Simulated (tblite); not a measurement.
**Si$_{3}$H$_{6}$S$_{3}$: nudged elastic band**

System: Si$_{3}$H$_{6}$S$_{3}$, SMILES [SiH2]1S[SiH2]S[SiH2]S1.
Method: GFN2-xTB climbing-image nudged elastic band, gas phase (tblite 0.8.0).

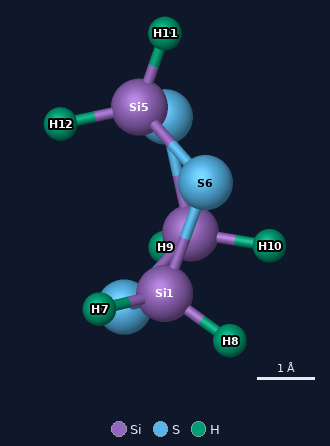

The input geometry (ball-and-stick view, seen at an oblique angle; atoms are numbered from 1 in the order of the input).

Input file
```
{"job": {"xc": "GFN2-xTB", "basis": "xTB", "kind": "neb"}, "charge": 0, "multiplicity": 1}
Si    -1.425340    -1.191865    -0.655224
S     -1.768955     0.362050     0.792087
Si    -0.379023     1.937582     0.317625
S      1.654548     1.382789     0.753530
Si     1.832489    -0.722823     0.343899
S      0.614098    -1.329315    -1.325529
H     -1.784069    -2.403999     0.054162
H     -2.162980    -0.895310    -1.867259
H     -0.702276     2.989617     1.251679
H     -0.484073     2.248645    -1.097533
H      3.187058    -0.914087    -0.116695
H      1.419721    -1.463969     1.523231
```

The first line tells a small driver script what to run in tblite; the rest is the geometry in Å.

Run as:
```bash
OMP_NUM_THREADS=1 python <driver script> task.json out
```

The program's output
```
image   E - E0 / eV
  0       0.0000
  1       0.0210
  2       0.0653
  3       0.0873
  4       0.0662
  5       0.0271
  6       0.0087
```

Key numbers

- outcome: converged
- forward barrier: 0.087 eV
- hardware: 1 CPU thread, shared host
- wall time: 1.3 s
- peak memory: 0.19 GiB

Hardware used: one thread of Arm Neoverse V1. The machine was shared with other jobs.
